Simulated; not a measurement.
# Cl on Ir(100): change of the work function, part 2 of 6

Wanted: Δφ(θ) for Cl/Ir(100), starting from the hollow site.

Plane-wave DFT, PBEsol, built-in PAW (the session's first sound run).

So far, work function, upper face (eV): step 2 (the clean slab) 5.67.

### Step 3. Adsorbate added, k-mesh 4×4×1, coverage 0.111 ML

System of this step: Cl/Ir(100). The cell holds 37 atoms: 36 Ir and 1 Cl. Cell: a = 8.146 Å, b = 8.146 Å, c = 25.341 Å, α = 90.0°, β = 90.0°, γ = 90.0°. Vacuum lies along c.

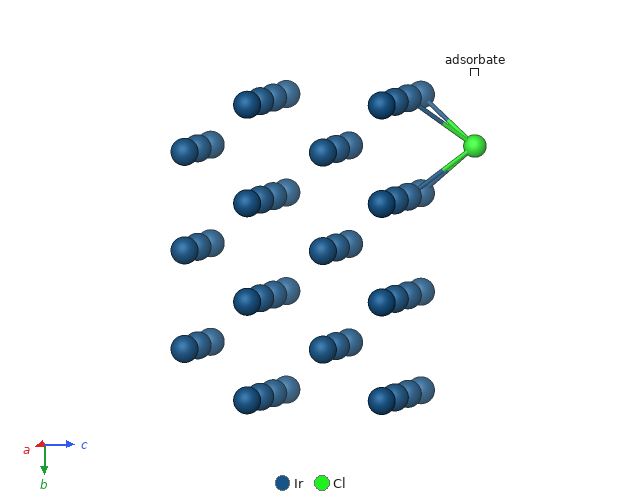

The cell of this step (iridium blue, chlorine green). Bonds to atoms that aren't drawn are left out. Some periodic images of atoms are drawn too.

The clean slab as it ended is repeated in the plane and the adsorbate is set on one face; the cell's size fixes the coverage, and the k-mesh shrinks with it to keep the sampling density about even. Adsorbate and upper layers relax, since the dipole depends on the height.

File input.yaml:

```yaml
crystal:
  lattice:
    - [8.1458701194, 0.0, 0.0]
    - [0.0, 8.1458701194, 0.0]
    - [0.0, 0.0, 25.3406435577]
  atoms:
    - { symbol: Ir, position: [0.1666666667, 0.1666666667, 0.3551606722] }
    - { symbol: Ir, position: [0.0, 0.0, 0.4309282823] }
    - { symbol: Ir, position: [0.1666666667, 0.1666666667, 0.5068906401] }
    - { symbol: Ir, position: [0.0, 0.0, 0.5785267891] }
    - { symbol: Ir, position: [0.1666666667, 0.5, 0.3551606722] }
    - { symbol: Ir, position: [0.0, 0.3333333333, 0.4309282823] }
    - { symbol: Ir, position: [0.1666666667, 0.5, 0.5068906401] }
    - { symbol: Ir, position: [0.0, 0.3333333333, 0.5785267891] }
    - { symbol: Ir, position: [0.1666666667, 0.8333333333, 0.3551606722] }
    - { symbol: Ir, position: [0.0, 0.6666666667, 0.4309282823] }
    - { symbol: Ir, position: [0.1666666667, 0.8333333333, 0.5068906401] }
    - { symbol: Ir, position: [0.0, 0.6666666667, 0.5785267891] }
    - { symbol: Ir, position: [0.5, 0.1666666667, 0.3551606722] }
    - { symbol: Ir, position: [0.3333333333, 0.0, 0.4309282823] }
    - { symbol: Ir, position: [0.5, 0.1666666667, 0.5068906401] }
    - { symbol: Ir, position: [0.3333333333, 0.0, 0.5785267891] }
    - { symbol: Ir, position: [0.5, 0.5, 0.3551606722] }
    - { symbol: Ir, position: [0.3333333333, 0.3333333333, 0.4309282823] }
    - { symbol: Ir, position: [0.5, 0.5, 0.5068906401] }
    - { symbol: Ir, position: [0.3333333333, 0.3333333333, 0.5785267891] }
    - { symbol: Ir, position: [0.5, 0.8333333333, 0.3551606722] }
    - { symbol: Ir, position: [0.3333333333, 0.6666666667, 0.4309282823] }
    - { symbol: Ir, position: [0.5, 0.8333333333, 0.5068906401] }
    - { symbol: Ir, position: [0.3333333333, 0.6666666667, 0.5785267891] }
    - { symbol: Ir, position: [0.8333333333, 0.1666666667, 0.3551606722] }
    - { symbol: Ir, position: [0.6666666667, 0.0, 0.4309282823] }
    - { symbol: Ir, position: [0.8333333333, 0.1666666667, 0.5068906401] }
    - { symbol: Ir, position: [0.6666666667, 0.0, 0.5785267891] }
    - { symbol: Ir, position: [0.8333333333, 0.5, 0.3551606722] }
    - { symbol: Ir, position: [0.6666666667, 0.3333333333, 0.4309282823] }
    - { symbol: Ir, position: [0.8333333333, 0.5, 0.5068906401] }
    - { symbol: Ir, position: [0.6666666667, 0.3333333333, 0.5785267891] }
    - { symbol: Ir, position: [0.8333333333, 0.8333333333, 0.3551606722] }
    - { symbol: Ir, position: [0.6666666667, 0.6666666667, 0.4309282823] }
    - { symbol: Ir, position: [0.8333333333, 0.8333333333, 0.5068906401] }
    - { symbol: Ir, position: [0.6666666667, 0.6666666667, 0.5785267891] }
    - { symbol: Cl, position: [0.1666666667, 0.1666666667, 0.6448393278] }
kpoints:
  mp_grid: { grid: [4, 4, 1] }
hamiltonian:
  xc: pbesol
scf:
  occupations: { method: fermi_dirac, width: 0.1 }
  convergence: { dr2_threshold: 1.0e-08 }
efield:
  axis: 3
  dipole_correction: true
  ramp_position: 0.97
  ramp_width: 0.06
relax:
  f_tol: 0.02
  max_steps: 60
  constraints:
    - { sites: [0, 1, 4, 5, 8, 9, 12, 13, 16, 17, 20, 21, 24, 25, 28, 29, 32, 33] }
output:
  bader: true
  write_potential: true
  write_density: true
  volumetric_format: npy
```

Launch:

```bash
> dft run input.yaml --threads 4 --pin off --max-ram 12288MiB --backend cpu --events-out ev --progress --plain --runs-dir out
```

Numbers of over 12 decimals in the logs are rounded to 6 here.

The log of the run:

```text
[...]
Crystal: 37 atoms, lattice volume = 1681.483 Å³
Basis set: ecut = 420 eV, 32901 PW (Γ), exchange–correlation on 120×120×360 points (8 copies of the dense FFT grid, shifted against one another)
Bands: 372, of which v1, the nominal top of the filled ones, is band 310 counted from 1 (309 counted from 0)
Symmetry: 8 space group operations
[...]
k-points: 6 of 16
[...]
SCF iter   1: F=—  HF=-425800.386801 eV  |F-HF|=—  |Δ(HF+E_count)|=         —  Δρ=7.75e-3  dr2=6.52e0  ethr=1.77e-3  p=0.167 e·Å  D=1.80e-2 V/Å  ΔV_dip=-0.46 eV  dr2_dipole=9.05e-1  V_vac-E_F(+/−)=4.79/5.24 eV  ⟨swp⟩=7.8  Hψ=9567  notcnv=0  defer=67
[...]
SCF iter  11: F=-425800.105365 eV  HF=-425800.105365 eV  |F-HF|=2.00e-8  |Δ(HF+E_count)|=   1.32e-7  Δρ=4.69e-7  dr2=6.51e-9  ethr=1.62e-12  p=0.148 e·Å  D=1.59e-2 V/Å  ΔV_dip=-0.40 eV  dr2_dipole=7.65e-11  V_vac-E_F(+/−)=5.28/5.68 eV  ⟨swp⟩=10.7  Hψ=16078  notcnv=0
SCF 1 converged in 11 iterations: F = -425800.105365 eV  dr2 = 6.51e-9
[...]
relax step   1: F+E_penalty+E_count = -425800.10536467 eV  Δ(F+E_penalty+E_count) = +0.000e0 eV  max|allowed force component| = 6.992e-1 eV/Å  Δτ_max = 0.0000 Å  (11 SCF iters, accepted)
[...]
SCF iter   9: F=-425800.200740 eV  HF=-425800.200740 eV  |F-HF|=5.52e-8  |Δ(HF+E_count)|=   9.81e-8  Δρ=4.32e-7  dr2=4.81e-9  ethr=1.62e-12  p=0.127 e·Å  D=1.37e-2 V/Å  ΔV_dip=-0.35 eV  dr2_dipole=1.51e-11  V_vac-E_F(+/−)=5.34/5.68 eV  ⟨swp⟩=10.7  Hψ=15990  notcnv=0
SCF 2 converged in 9 iterations: F = -425800.200740 eV  dr2 = 4.81e-9
[...]
relax step   2: F+E_penalty+E_count = -425800.20073981 eV  Δ(F+E_penalty+E_count) = -9.538e-2 eV  max|allowed force component| = 3.978e-1 eV/Å  Δτ_max = 0.0776 Å  (9 SCF iters, accepted)
SCF iter   1: F=—  HF=-425800.241130 eV  |F-HF|=—  |Δ(HF+E_count)|=         —  Δρ=1.22e-3  dr2=4.18e-2  ethr=7.11e-5  p=0.127 e·Å  D=1.37e-2 V/Å  ΔV_dip=-0.35 eV  dr2_dipole=7.72e-3  V_vac-E_F(+/−)=5.34/5.68 eV  ⟨swp⟩=3.0  Hψ=4085  notcnv=0  defer=93
[...]
SCF iter   8: F=-425800.234660 eV  HF=-425800.234660 eV  |F-HF|=6.07e-8  |Δ(HF+E_count)|=   1.36e-7  Δρ=6.16e-7  dr2=9.58e-9  ethr=1.62e-12  p=0.134 e·Å  D=1.44e-2 V/Å  ΔV_dip=-0.36 eV  dr2_dipole=7.76e-10  V_vac-E_F(+/−)=5.32/5.68 eV  ⟨swp⟩=8.3  Hψ=17605  notcnv=0
SCF 3 converged in 8 iterations: F = -425800.234660 eV  dr2 = 9.58e-9
relax step   3: F+E_penalty+E_count = -425800.23465979 eV  Δ(F+E_penalty+E_count) = -3.392e-2 eV  max|allowed force component| = 3.403e-2 eV/Å  Δτ_max = 0.0249 Å  (8 SCF iters, accepted)
SCF iter   1: F=—  HF=-425800.236484 eV  |F-HF|=—  |Δ(HF+E_count)|=         —  Δρ=1.88e-4  dr2=1.40e-3  ethr=1.20e-6  p=0.134 e·Å  D=1.44e-2 V/Å  ΔV_dip=-0.36 eV  dr2_dipole=3.94e-5  V_vac-E_F(+/−)=5.32/5.68 eV  ⟨swp⟩=2.3  Hψ=3671  notcnv=0  defer=94
[...]
SCF iter   7: F=-425800.235091 eV  HF=-425800.235091 eV  |F-HF|=1.44e-8  |Δ(HF+E_count)|=   1.06e-7  Δρ=2.54e-7  dr2=2.30e-9  ethr=1.62e-12  p=0.134 e·Å  D=1.44e-2 V/Å  ΔV_dip=-0.37 eV  dr2_dipole=1.63e-11  V_vac-E_F(+/−)=5.32/5.68 eV  ⟨swp⟩=9.8  Hψ=15034  notcnv=0
SCF 4 converged in 7 iterations: F = -425800.235091 eV  dr2 = 2.30e-9
relax step   4: F+E_penalty+E_count = -425800.23509141 eV  Δ(F+E_penalty+E_count) = -4.316e-4 eV  max|allowed force component| = 6.532e-3 eV/Å  Δτ_max = 0.0053 Å  (7 SCF iters, accepted)
NSCF: frozen V_eff on 6 k-points
[...]
SCF converged after 7 iterations
Free energy (F): -425800.235091 eV
[...]
Internal energy: -425798.571759 eV  (E = F + TS)
E sigma→0 (E₀):  -425799.403425 eV
Entropy (-TS):   -1.663332 eV (-44.955 meV/atom)
Fermi energy:    4.040118 eV
Dipole field:    D = 0.014409 V/Å  (p = 0.133892 e·Å, saw-weighted, corrected)
Work function:   Φ+ = 5.3179 eV   Φ− = 5.6830 eV
[...]
--- Forces (eV/Å), atoms counted from 1 ---
  atom   1  Ir     0.00000000     0.00000000     1.07087405
  atom   2  Ir     0.00143109     0.00143109    -1.13335618
  atom   3  Ir     0.00000000     0.00000000    -0.00653184
  atom   4  Ir    -0.00251241    -0.00251241     0.00429802
  atom   5  Ir     0.00000000    -0.00135874     1.09479825
  atom   6  Ir     0.00143109    -0.00143109    -1.13335618
  atom   7  Ir     0.00000000    -0.00363329    -0.00250174
  atom   8  Ir    -0.00251241     0.00251241     0.00429802
  atom   9  Ir     0.00000000     0.00135874     1.09479825
  atom  10  Ir    -0.11718800     0.00000000    -1.01344312
  atom  11  Ir     0.00000000     0.00363329    -0.00250174
  atom  12  Ir    -0.00123430     0.00000000    -0.00371770
  atom  13  Ir    -0.00135874     0.00000000     1.09479825
  atom  14  Ir    -0.00143109     0.00143109    -1.13335618
  atom  15  Ir    -0.00363329     0.00000000    -0.00250174
  atom  16  Ir     0.00251241    -0.00251241     0.00429802
  atom  17  Ir    -0.01353044    -0.01353044     1.06426746
  atom  18  Ir    -0.00143109    -0.00143109    -1.13335618
  atom  19  Ir     0.00105430     0.00105430    -0.00083387
  atom  20  Ir     0.00251241     0.00251241     0.00429802
  atom  21  Ir    -0.01353044     0.01353044     1.06426746
  atom  22  Ir     0.11718800     0.00000000    -1.01344312
  atom  23  Ir     0.00105430    -0.00105430    -0.00083387
  atom  24  Ir     0.00123430     0.00000000    -0.00371770
  atom  25  Ir     0.00135874     0.00000000     1.09479825
  atom  26  Ir     0.00000000    -0.11718800    -1.01344312
  atom  27  Ir     0.00363329     0.00000000    -0.00250174
  atom  28  Ir     0.00000000    -0.00123430    -0.00371770
  atom  29  Ir     0.01353044    -0.01353044     1.06426746
  atom  30  Ir     0.00000000     0.11718800    -1.01344312
  atom  31  Ir    -0.00105430     0.00105430    -0.00083387
  atom  32  Ir     0.00000000     0.00123430    -0.00371770
  atom  33  Ir     0.01353044     0.01353044     1.06426746
  atom  34  Ir     0.00000000     0.00000000    -1.09708878
  atom  35  Ir    -0.00105430    -0.00105430    -0.00083387
  atom  36  Ir     0.00000000     0.00000000    -0.00116757
  atom  37  Cl     0.00000000     0.00000000    -0.00409968
  max |Σ_I F_I| component: 3.07e-5 eV/Å
--- Band table (eV; the first three rows and the last of 6) ---
  k-point 0: bands = [... 306 lower, 3.7646, 3.8504, 3.8943, 3.9198, 3.9198, 4.0950, 4.1011, 4.1011, ... 58 higher]
  k-point 1: bands = [... 306 lower, 3.9357, 4.0185, 4.0271, 4.0368, 4.0517, 4.1082, 4.1097, 4.1320, ... 58 higher]
  k-point 2: bands = [... 306 lower, 3.8994, 4.0356, 4.0749, 4.0839, 4.1074, 4.1258, 4.1421, 4.1903, ... 58 higher]
  k-point 5: bands = [... 306 lower, 3.8716, 3.8922, 3.9200, 3.9818, 4.0016, 4.0020, 4.0020, 4.1360, ... 58 higher]
--- Relaxed structure (4 steps of the walk, 4 accepted, 0 SCFs on fresh bases) ---
  F+E_penalty+E_count = -425800.23509141 eV   max|allowed force component| = 6.532e-3 eV/Å
  atoms:
    - { symbol: Ir, position: [0.166667, 0.166667, 0.355161] }
    - { symbol: Ir, position: [1.6666659794015235e-11, 1.6666659794015235e-11, 0.430928] }
    - { symbol: Ir, position: [0.166667, 0.166667, 0.506828] }
    - { symbol: Ir, position: [-0.0047354, -0.0047354, 0.579261] }
    - { symbol: Ir, position: [0.166667, 0.500000, 0.355161] }
    - { symbol: Ir, position: [1.6666659794015235e-11, 0.333333, 0.430928] }
    - { symbol: Ir, position: [0.166667, 0.499499, 0.506251] }
    - { symbol: Ir, position: [-0.0047354, 0.338069, 0.579261] }
    - { symbol: Ir, position: [0.166667, 0.833333, 0.355161] }
    - { symbol: Ir, position: [1.6666659794015235e-11, 0.666667, 0.430928] }
    - { symbol: Ir, position: [0.166667, 0.833835, 0.506251] }
    - { symbol: Ir, position: [0.000689381, 0.666667, 0.578652] }
    - { symbol: Ir, position: [0.500000, 0.166667, 0.355161] }
    - { symbol: Ir, position: [0.333333, 1.6666659794015235e-11, 0.430928] }
    - { symbol: Ir, position: [0.499499, 0.166667, 0.506251] }
    - { symbol: Ir, position: [0.338069, -0.0047354, 0.579261] }
    - { symbol: Ir, position: [0.500000, 0.500000, 0.355161] }
    - { symbol: Ir, position: [0.333333, 0.333333, 0.430928] }
    - { symbol: Ir, position: [0.498819, 0.498819, 0.507295] }
    - { symbol: Ir, position: [0.338069, 0.338069, 0.579261] }
    - { symbol: Ir, position: [0.500000, 0.833333, 0.355161] }
    - { symbol: Ir, position: [0.333333, 0.666667, 0.430928] }
    - { symbol: Ir, position: [0.498819, 0.834514, 0.507295] }
    - { symbol: Ir, position: [0.332644, 0.666667, 0.578652] }
    - { symbol: Ir, position: [0.833333, 0.166667, 0.355161] }
    - { symbol: Ir, position: [0.666667, 1.6666659794015235e-11, 0.430928] }
    - { symbol: Ir, position: [0.833835, 0.166667, 0.506251] }
    - { symbol: Ir, position: [0.666667, 0.000689381, 0.578652] }
    - { symbol: Ir, position: [0.833333, 0.500000, 0.355161] }
    - { symbol: Ir, position: [0.666667, 0.333333, 0.430928] }
    - { symbol: Ir, position: [0.834514, 0.498819, 0.507295] }
    - { symbol: Ir, position: [0.666667, 0.332644, 0.578652] }
    - { symbol: Ir, position: [0.833333, 0.833333, 0.355161] }
    - { symbol: Ir, position: [0.666667, 0.666667, 0.430928] }
    - { symbol: Ir, position: [0.834514, 0.834514, 0.507295] }
    - { symbol: Ir, position: [0.666667, 0.666667, 0.578498] }
    - { symbol: Cl, position: [0.166667, 0.166667, 0.643038] }
--- Bader charges: 37 sites ---
  site symbol  charge [e]  shift [e]
     0     Ir     -0.0615     0.0000
     1     Ir      0.0561     0.0000
     2     Ir      0.0627     0.0001
     3     Ir      0.0184     0.0002
     4     Ir     -0.0613     0.0000
     5     Ir      0.0560     0.0000
     6     Ir      0.0777     0.0001
     7     Ir      0.0184     0.0002
     8     Ir     -0.0613     0.0000
     9     Ir      0.0540     0.0000
    10     Ir      0.0776     0.0001
    11     Ir     -0.0577     0.0001
    12     Ir     -0.0613     0.0000
    13     Ir      0.0561     0.0000
    14     Ir      0.0777     0.0001
    15     Ir      0.0184     0.0002
    16     Ir     -0.0641     0.0000
    17     Ir      0.0560     0.0000
    18     Ir      0.0674     0.0001
    19     Ir      0.0184     0.0002
    20     Ir     -0.0641     0.0000
    21     Ir      0.0540     0.0000
    22     Ir      0.0674     0.0001
    23     Ir     -0.0577     0.0001
    24     Ir     -0.0613     0.0000
    25     Ir      0.0540     0.0000
    26     Ir      0.0776     0.0001
    27     Ir     -0.0577     0.0001
    28     Ir     -0.0641     0.0000
    29     Ir      0.0540     0.0000
    30     Ir      0.0674     0.0001
    31     Ir     -0.0577     0.0001
    32     Ir     -0.0641     0.0000
    33     Ir      0.0242     0.0000
    34     Ir      0.0674     0.0001
    35     Ir     -0.0581     0.0001
    36     Cl     -0.3288     0.0012
  estimated error of the sums over rays = 5.8e-4 e
```

Elapsed: 12 min, on 4 threads of Arm Neoverse V2, shared host; peak memory 8.9 GiB.

This run has no spin polarisation although its electron count is odd.

Relaxation path:

```csv
step,energy less that of the first step (eV),largest force component (eV/Å)
1,0.0000,0.6992
2,-0.0954,0.3978
3,-0.1293,0.0340
4,-0.1297,0.0065
```

The run keeps the 8 symmetry operations that it works with, so distortions that break them were not tested.

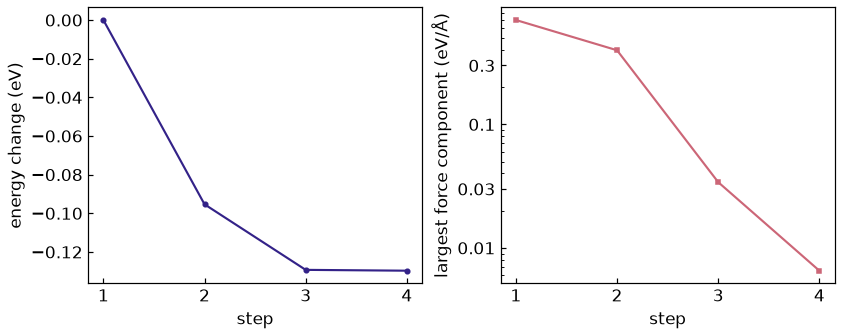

Energy and largest force along the relaxation.

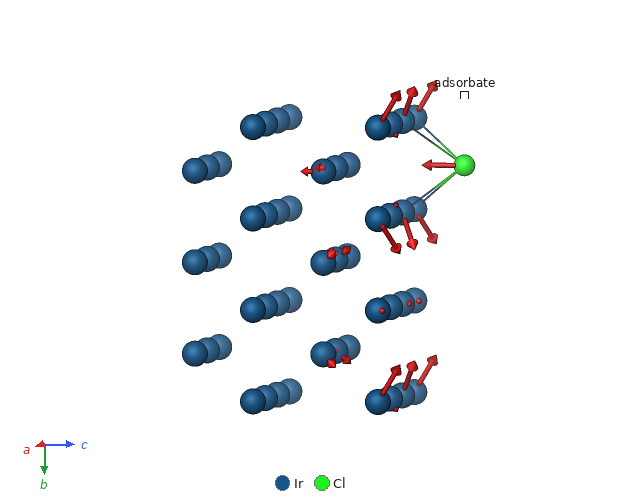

Displacements in the relaxation, exaggerated; the longest in the cell stands for 0.06 Å. Bonds to atoms that aren't drawn are left out. Some periodic images of atoms are drawn too.

The atoms that moved most (Å):

```csv
atom,dx,dy,dz,length
Ir4,-0.039,-0.039,0.019,0.058
Ir8,-0.039,0.039,0.019,0.058
Ir16,0.039,-0.039,0.019,0.058
Ir20,0.039,0.039,0.019,0.058
Cl37,0.000,0.000,-0.046,0.046
Ir35,0.010,0.010,0.010,0.017
Ir23,-0.010,0.010,0.010,0.017
Ir31,0.010,-0.010,0.010,0.017
```

Final coordinates:

```cif
data_structure
_symmetry_space_group_name_H-M 'P 1'
_symmetry_Int_Tables_number 1
_cell_length_a 8.1459
_cell_length_b 8.1459
_cell_length_c 25.3406
_cell_angle_alpha 90.000
_cell_angle_beta 90.000
_cell_angle_gamma 90.000
_cell_volume 1681.48
loop_
_atom_site_label
_atom_site_type_symbol
_atom_site_fract_x
_atom_site_fract_y
_atom_site_fract_z
_atom_site_occupancy
Ir1 Ir 0.16667 0.16667 0.35516 1
Ir2 Ir 0.00000 0.00000 0.43093 1
Ir3 Ir 0.16667 0.16667 0.50683 1
Ir4 Ir 0.99526 0.99526 0.57926 1
Ir5 Ir 0.16667 0.50000 0.35516 1
Ir6 Ir 0.00000 0.33333 0.43093 1
Ir7 Ir 0.16667 0.49950 0.50625 1
Ir8 Ir 0.99526 0.33807 0.57926 1
Ir9 Ir 0.16667 0.83333 0.35516 1
Ir10 Ir 0.00000 0.66667 0.43093 1
Ir11 Ir 0.16667 0.83383 0.50625 1
Ir12 Ir 0.00069 0.66667 0.57865 1
Ir13 Ir 0.50000 0.16667 0.35516 1
Ir14 Ir 0.33333 0.00000 0.43093 1
Ir15 Ir 0.49950 0.16667 0.50625 1
Ir16 Ir 0.33807 0.99526 0.57926 1
Ir17 Ir 0.50000 0.50000 0.35516 1
Ir18 Ir 0.33333 0.33333 0.43093 1
Ir19 Ir 0.49882 0.49882 0.50729 1
Ir20 Ir 0.33807 0.33807 0.57926 1
Ir21 Ir 0.50000 0.83333 0.35516 1
Ir22 Ir 0.33333 0.66667 0.43093 1
Ir23 Ir 0.49882 0.83451 0.50729 1
Ir24 Ir 0.33264 0.66667 0.57865 1
Ir25 Ir 0.83333 0.16667 0.35516 1
Ir26 Ir 0.66667 0.00000 0.43093 1
Ir27 Ir 0.83383 0.16667 0.50625 1
Ir28 Ir 0.66667 0.00069 0.57865 1
Ir29 Ir 0.83333 0.50000 0.35516 1
Ir30 Ir 0.66667 0.33333 0.43093 1
Ir31 Ir 0.83451 0.49882 0.50729 1
Ir32 Ir 0.66667 0.33264 0.57865 1
Ir33 Ir 0.83333 0.83333 0.35516 1
Ir34 Ir 0.66667 0.66667 0.43093 1
Ir35 Ir 0.83451 0.83451 0.50729 1
Ir36 Ir 0.66667 0.66667 0.57850 1
Cl37 Cl 0.16667 0.16667 0.64304 1
```

Numbers from this step:

| Item | Value |
| --- | --- |
| energy at zero smearing | -425799.4034 eV |
| work function, upper face | 5.318 eV |
| work function, lower face | 5.683 eV |
| dipole along the normal | 0.1339 e·Å |
| step between the vacuum levels | -0.3651 eV |

Running mean over 1.92 Å of the planar mean; the ramp of the sawtooth is left out. The electron's electrostatic potential energy less the Fermi level by z:

```csv
z (Å),electron's electrostatic potential energy less the Fermi level (eV)
4,5.68
6,5.63
8,-3.38
10,-13.1
12,-13.5
14,-14.2
16,-0.635
18,5.22
20,5.32
22,5.32
```

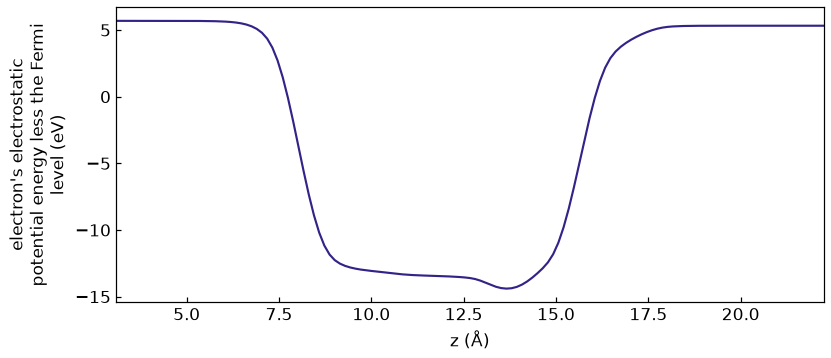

Electron's electrostatic potential energy less the Fermi level against z.

The relaxation took 4 steps and lowered the energy by 0.13 eV; the largest force on the free atoms ends at 0.0065 eV/Å.

The covered face has 5.32 eV, -0.35 eV against the clean one; the bare back face has moved by +0.00 eV, a measure of how thin the slab is.

[end of part 2 of 6]

[Logs are printed without paths, hosts, clocks, repeated set-up lines and the standing remarks that a program may print on its own settings, such as how far it seeks lower states.]

[Hosts, paths, dates, database ids (printed as entryN), source tags and the programs' standing remarks are cut or masked in the printed files.]

[Maps of the electrostatic potential energy from the program leave out the sawtooth potential of an applied field or a dipole correction, so their vacuum need not be flat; planar profiles and work functions include it.]
